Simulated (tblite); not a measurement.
Frequency calculation of C2H10Si2

The run: frequency calculation of C2H10Si2, SMILES CC[SiH2][SiH3]. Method and program: GFN2-xTB, R-SCC (tblite 0.8.0).

The geometry was optimised with GFN2-xTB.

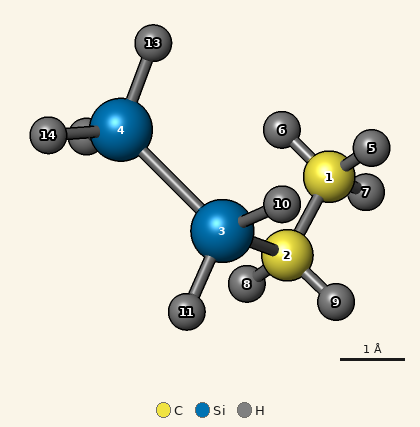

Figure 1. The input geometry (ball-and-stick view, seen at a tilt; atoms are numbered from 1 in the order of the input). Bond lengths as drawn: C–C 1.52 Å, C–H 1.09 Å, C–Si 1.91 Å, H–Si 1.47 Å and Si–Si 2.31 Å.

## Key numbers

| quantity | value |
| --- | --- |
| outcome | converged |
| total energy | −12.817753 hartree |
| basis functions | 36 |
| largest force | 0.001 eV/Å |
| HOMO | −9.96 eV |
| LUMO | −5.51 eV |
| zero-point energy | 0.104753 hartree |
| dipole moment | 0.36 D |
| wavenumbers, lowest and highest | 49 and 3027 cm⁻¹ |
| hardware | 1 thread of Intel Xeon @ 2.50GHz (Skylake/Cascade Lake), 189 GiB of memory available, shared host |
| wall time | 2 s |
| peak memory | 0.069 GiB |

## Input (xtb_job.py)
```python
import json
import numpy as np
from tblite.interface import Calculator
from tblite.interface import symbols_to_numbers
from ase.data import atomic_masses

symbols = list(map(str, np.loadtxt("molecule.xyz", skiprows=2, usecols=0, dtype=str, ndmin=1)))
numbers = np.array(symbols_to_numbers(symbols))
positions = np.loadtxt("molecule.xyz", skiprows=2, usecols=(1, 2, 3), ndmin=2) / 0.52917721

tb = Calculator("GFN2-xTB", numbers, positions, charge=0, uhf=0)
tb.set("verbosity", 0)
tb.set("accuracy", 0.01)
result = tb.singlepoint()
h = 0.005  # bohr
n = positions.size
H, D = np.zeros((n, n)), np.zeros((n, 3))
for a in range(n):
    g, d = [], []
    for sign in (1, -1):
        x = positions.ravel().copy()
        x[a] += sign * h
        tb.update(x.reshape(-1, 3))
        y = tb.singlepoint()
        g.append(y.get('gradient').ravel())
        d.append(y.get('dipole'))
    H[a], D[a] = (g[0] - g[1]) / (2 * h), (d[0] - d[1]) / (2 * h)
mass = np.repeat(atomic_masses[numbers], 3)
H = (H + H.T) / 2 / np.sqrt(np.outer(mass, mass))
# project out translations and rotations
com = positions - atomic_masses[numbers] @ positions / atomic_masses[numbers].sum()
T = [np.tile(v, len(numbers)) for v in np.eye(3)] + [np.cross(com, v).ravel() for v in np.eye(3)]
U, sv, _ = np.linalg.svd((np.array(T) * np.sqrt(mass)).T)
Q = U[:, (sv > 1e-3 * sv.max()).sum():]
w, V = np.linalg.eigh(Q.T @ H @ Q)
freq = np.sign(w) * np.sqrt(np.abs(w)) * 5140.487
inten = (((Q @ V).T / np.sqrt(mass)) @ D) ** 2
inten = inten.sum(axis=1) * 974.88
print(f"E = {result.get('energy'):.8f} Eh, max gradient {np.abs(result.get('gradient')).max():.2e} Eh/bohr")
print("mode   frequency/cm^-1   IR/(km/mol)")
for i, (v, s) in enumerate(zip(freq, inten), 1):
    print(f"{i:4d} {v:14.2f} {s:14.3f}")
zpe = freq[freq > 0].sum() / 2 / 219474.63
print(f"imaginary modes: {(freq < -10).sum()}, zero-point energy {zpe:.6f} Eh = {zpe * 627.5095:.4f} kcal/mol")
out = {k: np.asarray(result.get(k)).tolist() for k in ("energy", "gradient", "charges", "dipole", "orbital-energies", "orbital-occupations")}
out.update(symbols=symbols, positions=(positions * 0.529177210903).tolist(), frequencies=freq.tolist(), intensities=inten.tolist(), zpe=zpe)
json.dump(out, open("results.json", "w"))
```

## File molecule.xyz
```
14

C      0.222254     1.681869     0.682184
C      1.209882     0.586976     0.298485
Si     0.414469    -1.147720     0.299147
Si    -1.409598    -1.208809    -1.118822
H     -0.175645     1.506121     1.679804
H     -0.613411     1.709677    -0.015753
H      0.700295     2.660882     0.677043
H      1.616645     0.805330    -0.691252
H      2.054928     0.611742     0.988776
H      0.061812    -1.461713     1.693536
H      1.472828    -2.101987    -0.067320
H     -1.236457    -0.363295    -2.305989
H     -2.645340    -0.748419    -0.476736
H     -1.685563    -2.559853    -1.613902
```

Run as:
```bash
python xtb_job.py
```

## Log
```
E = -12.81775313 Eh, max gradient 2.11e-05 Eh/bohr
mode   frequency/cm^-1   IR/(km/mol)
   1          48.57          0.003
   2          68.44          0.051
   3         121.25          1.347
   4         229.43          0.077
   5         271.13          3.798
   6         376.67         61.875
   7         437.43         40.654
   8         464.28          1.248
   9         474.53          0.143
  10         578.04          8.827
  11         642.73        256.305
  12         708.97        152.365
  13         744.11        409.397
  14         787.44        386.902
  15         818.54         90.704
  16         822.83        101.251
  17         826.13        164.698
  18         976.92         16.457
  19        1018.85          5.244
  20        1077.78          7.752
  21        1243.42          3.716
  22        1287.57          1.998
  23        1421.01          0.884
  24        1490.15          0.662
  25        1510.46          1.087
  26        1515.64          3.322
  27        2171.11        273.698
  28        2183.47        120.151
  29        2215.80        482.301
  30        2225.75        409.964
  31        2237.93        267.388
  32        2960.08         44.571
  33        2977.81         23.457
  34        3006.23         62.847
  35        3013.96         49.533
  36        3026.57         26.975
imaginary modes: 0, zero-point energy 0.104753 Eh = 65.7332 kcal/mol
```

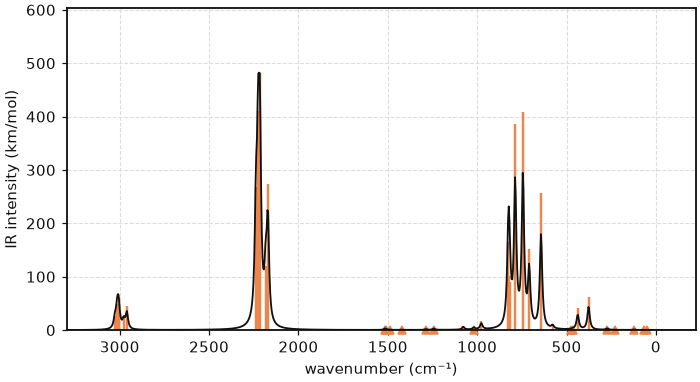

Figure 2. Harmonic infrared spectrum, unscaled: sticks (degenerate modes added up, dark ones marked on the axis) with a Lorentzian envelope of 16 cm⁻¹ full width, scaled to the tallest stick. 36 modes from 49 to 3027 cm⁻¹, none imaginary. The strongest line is at 2216 cm⁻¹ (482 km/mol).

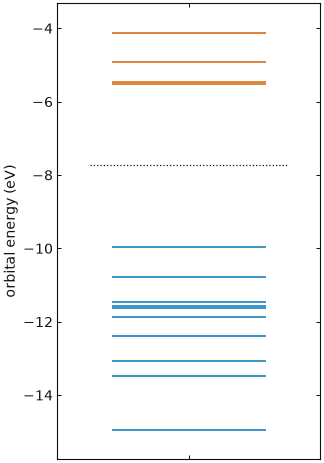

Figure 3. Orbital energies near the frontier; the dotted line parts filled from empty levels, and levels within 0.02 eV of each other stand side by side. Highest filled −9.96 eV, lowest empty −5.51 eV, 4.45 eV apart.
